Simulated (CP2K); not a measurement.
# C3H6BrCl (SMILES CCC(Cl)Br): a first try and a second

Wanted: energy and gradient of C3H6BrCl, MNDO.

The results are computed with CP2K 2026.2.

6 further runs of the same task are left out: 2 that didn't finish, 4 set aside as unsound or not needed.

## Step 1: The structure to begin with

C3H6BrCl has 11 atoms, charge 0, and is taken as a singlet. SMILES: `CCC(Cl)Br`. Geometry: a rough force-field guess. This is one conformer, not always the lowest.

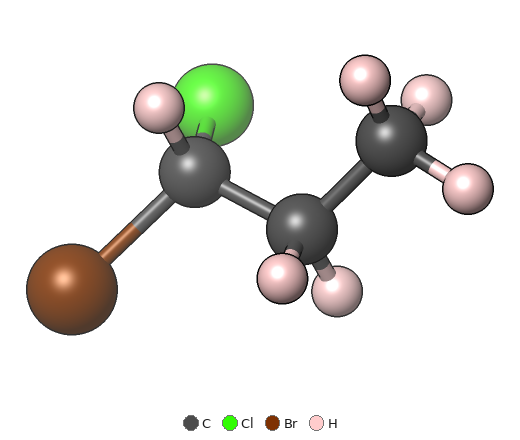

The structure, seen from a chosen angle (carbon dark grey, chlorine green, bromine brown, hydrogen pink).

## Step 2: Try one

molecule.xyz

```xyz
11

C     -0.752300     0.310300     1.056000
C      0.148100     0.550100    -0.128600
C      0.591600    -0.759100    -0.756300
Cl    -0.624200    -1.656500    -1.508000
Br     1.981500    -0.394000    -2.115700
H     -0.346200    -0.257300     1.815200
H     -1.018100     1.324400     1.499800
H     -1.701100    -0.092100     0.722100
H      1.022400     1.137900     0.276400
H     -0.331900     1.183700    -0.860600
H      1.095600    -1.404300     0.020400
```

job.inp

```
&GLOBAL
    PROJECT job
    RUN_TYPE ENERGY_FORCE
    PRINT_LEVEL MEDIUM
&END GLOBAL

&FORCE_EVAL
    METHOD QUICKSTEP
    &DFT
        CHARGE 0
        MULTIPLICITY 1
        &QS
            METHOD MNDO
            EPS_DEFAULT 1.0E-10
            &SE
                &COULOMB
                    CUTOFF [angstrom] 50
                    RC_RANGE [angstrom] 0
                &END COULOMB
                &EXCHANGE
                    CUTOFF [angstrom] 50
                    RC_RANGE [angstrom] 0
                &END EXCHANGE
            &END SE
        &END QS
        &POISSON
            PERIODIC NONE
            POISSON_SOLVER ANALYTIC
        &END POISSON
        &SCF
            SCF_GUESS ATOMIC
            EPS_SCF 1.0E-07
            MAX_SCF 150
            ADDED_MOS 8
            &DIAGONALIZATION
                ALGORITHM STANDARD
            &END DIAGONALIZATION
            &MIXING
                METHOD DIRECT_P_MIXING
                ALPHA 0.4
            &END MIXING
        &END SCF
        &PRINT
            &MOMENTS
                PERIODIC F
                REFERENCE COM
                MAX_MOMENT 1
            &END MOMENTS
            &MO ON
                ENERGIES T
                OCCUPATION_NUMBERS T
                NDIGITS 6
                &EACH
                    QS_SCF 0
                &END EACH
                ADD_LAST NUMERIC
            &END MO
            &HIRSHFELD OFF
            &END HIRSHFELD
        &END PRINT
    &END DFT
    &SUBSYS
        &TOPOLOGY
            COORD_FILE_NAME molecule.xyz
            COORD_FILE_FORMAT XYZ
            &CENTER_COORDINATES
            &END CENTER_COORDINATES
        &END TOPOLOGY
    &END SUBSYS
    &PRINT
        &FORCES ON
        &END FORCES
    &END PRINT
&END FORCE_EVAL
```

The run is started by

```console
OMP_NUM_THREADS=1 cp2k.psmp job.inp > job.out
```

What it wrote:

```text
CP2K| version string:                                       CP2K version 2026.2
 CP2K| Input file name                                                   job.inp

 GLOBAL| Basis set file name                                           BASIS_SET
 GLOBAL| Potential file name                                           POTENTIAL
 GLOBAL| Coordinate file name                                       molecule.xyz
 GLOBAL| Method name                                                        CP2K
 GLOBAL| Project name                                                        job
 GLOBAL| Run type                                                   ENERGY_FORCE
 GLOBAL| FFT library                                                       FFTW3
 GLOBAL| Diagonalization library                                       ScaLAPACK
 GLOBAL| Global print level                                               MEDIUM
 GLOBAL| Total number of message passing processes                             1
 GLOBAL| Number of threads for this process                                    1
 GLOBAL| CPU model name                                                  UNKNOWN

 *** WARNING in cell_methods.F:422 :: None of the keywords CELL_FILE_NAME, ***
 *** ABC, or A, B, C are specified in CELL section. CP2K will now attempt  ***
 *** to read TOPOLOGY/COORD_FILE_NAME if its format can be parsed for cell ***
 *** information.                                                          ***

 *******************************************************************************
 *   ___                                                                       *
 *  /   \                                                                      *
 * [ABORT]   The keyword CELL_FILE_FORMAT requested cell information from XYZ  *
 *  \___/      file, but it is not available from the file <molecule.xyz> as   *
 *    |                          CELL_FILE_NAME specified!                     *
 *  O/|                                                                        *
 * /| |                                                                        *
 * / \                                                      cell_methods.F:909 *
 *******************************************************************************

 ===== Routine Calling Stack =====

            3 read_cell_xyz
            2 topology_control
            1 CP2K

Program received signal SIGABRT: Process abort signal.

Backtrace for this error:
#0  0x472f7dcbf957 in ???
#1  0x472f9e574cac in __pthread_kill_implementation
#2  0x472f9e51bfb7 in raise
#3  0x472f9e505d37 in abort
#4  0x472f7e392d83 in ???
#5  0x472f7e394297 in ???
#6  0x472f7e98e30f in ???
#7  0x472f7e9905f7 in ???
#8  0x472f7f4a49af in ???
#9  0x472f7ea60363 in ???
#10  0x472f7e0a8353 in ???
#11  0x472f7df63803 in ???
#12  0x472f7dd6546f in ???
#13  0x472f7e646783 in ???
#14  0x472f7e649d0b in ???
#15  0x472f7dd60db3 in ???
#16  0x472f7dd5ef13 in ???
#17  0x472f9e506573 in __libc_start_call_main
#18  0x472f9e506657 in __libc_start_main_impl
#19  0x472f7dd5f06f in ???
#20  0xffffffffffffffff in ???
```

Run time: 0.34 s. Hardware: 1 thread of Arm Neoverse N1, shared host; peak memory 0.13 GiB.

## Step 3: What went wrong

The program stopped with an error.

The telling line is `\___/      file, but it is not available from the file <molecule.xyz> as`. Cause: the input gives no cell.

## Step 4: Try two

molecule.xyz is that of step 2.

mol.inp

```
&GLOBAL
  PROJECT mol
  RUN_TYPE ENERGY_FORCE
  PRINT_LEVEL MEDIUM
&END GLOBAL

&FORCE_EVAL
  METHOD QS
  &DFT
    ! Quickstep
    &QS
      METHOD MNDO
      EPS_DEFAULT 1.0E-10
      &SE
        &COULOMB
          CUTOFF [angstrom] 50
          RC_RANGE [angstrom] 0
        &END COULOMB
        &EXCHANGE
          CUTOFF [angstrom] 50
          RC_RANGE [angstrom] 0
        &END EXCHANGE
      &END SE
    &END QS
    ! isolated system
    &POISSON
      PERIODIC NONE
      POISSON_SOLVER ANALYTIC
    &END POISSON
    &SCF
      SCF_GUESS ATOMIC
      EPS_SCF 1.0E-07
      MAX_SCF 150
      ADDED_MOS 8
      &DIAGONALIZATION
        ALGORITHM STANDARD
      &END DIAGONALIZATION
      &MIXING
        METHOD DIRECT_P_MIXING
        ALPHA 0.4
      &END MIXING
    &END SCF
    ! extra output
    &PRINT
      &MOMENTS
        PERIODIC F
        REFERENCE COM
        MAX_MOMENT 1
      &END MOMENTS
      &MO ON
        ENERGIES T
        OCCUPATION_NUMBERS T
        NDIGITS 6
        &EACH
          QS_SCF 0
        &END EACH
        ADD_LAST NUMERIC
      &END MO
      &HIRSHFELD OFF
      &END HIRSHFELD
    &END PRINT
  &END DFT
  &SUBSYS
    &CELL
      ABC 13.7 13 13.9
      PERIODIC NONE
    &END CELL
    &TOPOLOGY
      COORD_FILE_NAME molecule.xyz
      COORD_FILE_FORMAT XYZ
      &CENTER_COORDINATES
      &END CENTER_COORDINATES
    &END TOPOLOGY
  &END SUBSYS
  ! extra output
  &PRINT
    &FORCES ON
    &END FORCES
  &END PRINT
&END FORCE_EVAL
```

The run is started by

```console
OMP_NUM_THREADS=1 cp2k.psmp -i mol.inp -o mol.out
```

What it wrote:

```text
CP2K| version string:                                       CP2K version 2026.2
[...]
 GLOBAL| Method name                                                        CP2K
[...]
 GLOBAL| Run type                                                   ENERGY_FORCE
[...]
                             - Atoms:                                         11
[...]
                             - Spherical basis functions:                     26
[...]
 Number of electrons:                                                         32
[...]
     1 P_Mix/Diag. 0.40E+00    0.0     0.78538398       -36.2930224633 -3.63E+01
[...]
    23 DIIS/Diag.  0.42E-07    0.0     0.00000004       -43.0525303441 -2.13E-14
  *** SCF run converged in    23 steps ***
  Core-core repulsion energy [eV]:                           2364.68519720506811
  Core Hamiltonian energy [eV]:                             -1882.76935438477426
  Two-electron integral energy [eV]:                        -3306.86954402021865
  Electronic energy [eV]:                                   -3536.20412639488359
  Total energy [eV]:                                        -1171.51892918981525
  Atomic reference energy [eV]:                              1170.94267539723774
  Heat of formation [kcal/mol]:                               -13.28872919990982
[...]
 SE_DIPOLE| Moment [Debye]          0.50563037      -0.53855522      -1.93902169
 SE_DIPOLE| Derivative [a.u.]       0.00000000       0.00000000       0.00000000
 ENERGY| Total FORCE_EVAL ( QS ) energy [hartree]            -43.052530344117301
 FORCES| Atomic forces [hartree/bohr]
 FORCES|   Atom     x               y               z               |f|
 FORCES|      1 -3.63247556E-02  6.60110667E-02 -1.80332105E-02   7.74735147E-02
 FORCES|      2  2.57491827E-02 -2.76223448E-04  1.41275418E-02   2.93714853E-02
 FORCES|      3  8.37317879E-02  2.68708329E-02  1.03762643E-02   8.85478448E-02
 FORCES|      4 -5.00587844E-02 -3.80565256E-02 -3.19732788E-02   7.05441110E-02
 FORCES|      5 -2.04722368E-02 -6.21756720E-03  2.36929672E-02   3.19237735E-02
 FORCES|      6  2.60260364E-02 -3.73354437E-02  4.47277940E-02   6.38111705E-02
 FORCES|      7  4.03890955E-03 -1.20663962E-02 -2.65955127E-03   1.29993815E-02
 FORCES|      8 -1.99229663E-02 -1.26340849E-02 -2.14895234E-03   2.36888725E-02
 FORCES|      9 -5.02222709E-04 -6.45356150E-03 -9.13286864E-03   1.11941937E-02
 FORCES|     10 -1.10676408E-02  1.47125760E-02 -1.65208986E-02   2.47364641E-02
 FORCES|     11 -1.19730987E-03  5.44532704E-03 -1.24558071E-02   1.36466944E-02
 FORCES| Sum     4.99600361E-16 -9.02056208E-16 -9.99200722E-16
 FORCES| Total atomic force                                       1.43586490E-15
[...]
```

It took 0.49 s on 1 thread of Arm Neoverse N1, shared host; peak memory 0.14 GiB.

## Step 5: Summary of results

Level: MNDO.

| quantity | value |
| --- | --- |
| total energy | -43.05253 Eh |
| dipole moment | 2.07 D |
| HOMO energy | -11.66 eV |
| LUMO energy | -0.35 eV |
| HOMO–LUMO gap | 11.32 eV |
| heat of formation at this unrelaxed shape | -13.3 kcal/mol |
| largest force on an atom | 4.553 eV/Å |

**Reading.** The largest force is 4.55 eV/Å: the shape isn't a stationary point for this species at this level.
